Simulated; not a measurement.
**FGeH3S3 (SMILES [F][Ge]([SH])([SH])[SH]): density, localisation and related maps**

The calculation's input:

```
crystal:
  periodic: [false, false, false]
  atoms:
    - {symbol: F, position_ang: [-1.278352, -0.564469, 1.464703]}
    - {symbol: Ge, position_ang: [-0.326157, -0.084870, 0.090830]}
    - {symbol: S, position_ang: [1.785616, -0.050007, 0.731326]}
    - {symbol: S, position_ang: [-1.190394, 1.863115, -0.469987]}
    - {symbol: S, position_ang: [-0.527373, -1.534854, -1.550108]}
    - {symbol: H, position_ang: [1.500762, 0.600550, 1.882432]}
    - {symbol: H, position_ang: [-0.136970, 2.160135, -1.263828]}
    - {symbol: H, position_ang: [0.265066, -2.446800, -0.941169]}
basis:
  gaussian:
    orbitals: def2-TZVPD
hamiltonian:
  xc: pbe0
output: {forces: true, orbitals: {seedname: orbitals}}
```

Command:

```sh
dft run input.yaml --threads 2 --pin off --max-ram 5220MiB --events-out events.jsonl --progress --plain --runs-dir runs
```

Geometry: PBE0-D4/def2-SVP.

Method: isolated molecule in a Gaussian basis; Kohn-Sham density functional theory, functional PBE0.

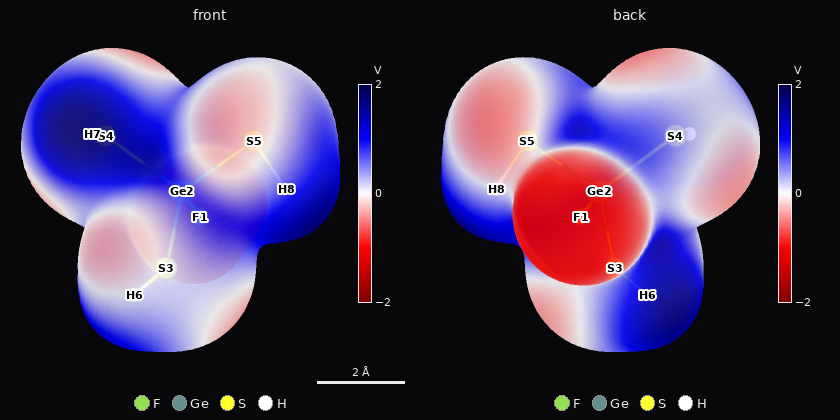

Figure 1. The electrostatic potential painted on the density surface at 0.002 e/bohr³, seen from the front and from behind; red is negative and blue positive.

Which sites attract a positive test charge, and which a negative one?

A positive charge is drawn to the negative regions and a negative charge to the positive ones. The most negative region (about −1.1 V) lies over F1, the most positive (about +1.7 V) over H6, H7 and H8.

What dipole moment does the calculation give?

Its dipole moment is 1.80 D.

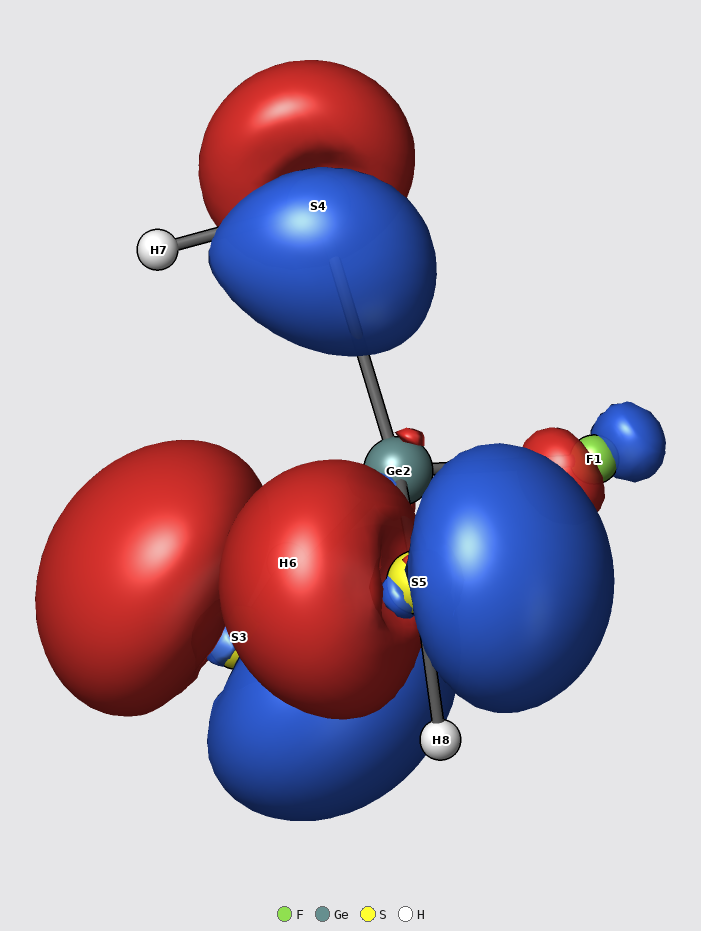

Figure 2. The HOMO−1 at ±0.1 Å⁻³ᐟ² (blue and red are the two phases), seen at an oblique angle.

Where does this orbital lie, and at what energy?

It lies mainly on S3 (about 45 %), S5 (about 30 %), S4 (about 15 %) and Ge2 (about 10 %); largely a combination of lone pairs on S3, S5 and S4. Its energy is −8.23 eV.

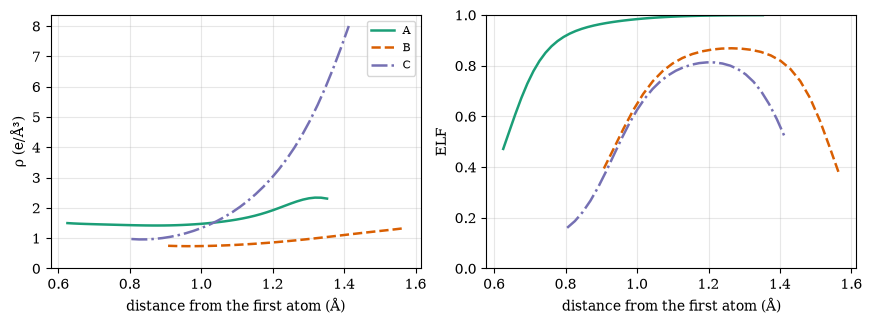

Figure 3. Total electron density and electron localisation function along straight lines between neighbouring atoms. The curves leave out the atomic cores.

Which curve belongs to which contact (Ge–F, Ge–S and S–H)? The first atom named is at distance zero.

Curve A: S–H (1.35 Å): ρ is about 1.5 e/Å³ halfway; the ELF climbs to about 1 towards the hydrogen, as it does in any bond to H. Curve B: Ge–S (2.20 Å): ρ is about 0.78 e/Å³ halfway; the ELF peaks at about 0.85 in the valence shell of S, 0.9 Å from its nucleus, and is about 0.80 at the midpoint. Curve C: Ge–F (1.74 Å): the density is about 0.98 e/Å³ at the midpoint; the ELF peaks at about 0.80 in the valence shell of F, 0.5 Å from its nucleus, and is about 0.25 at the midpoint.

The run behind this (8 atoms in its input) took 13 s (wall time) on 2 threads of Intel Xeon Platinum 8375C (Ice Lake). The host was shared with other jobs. The program was a development build.
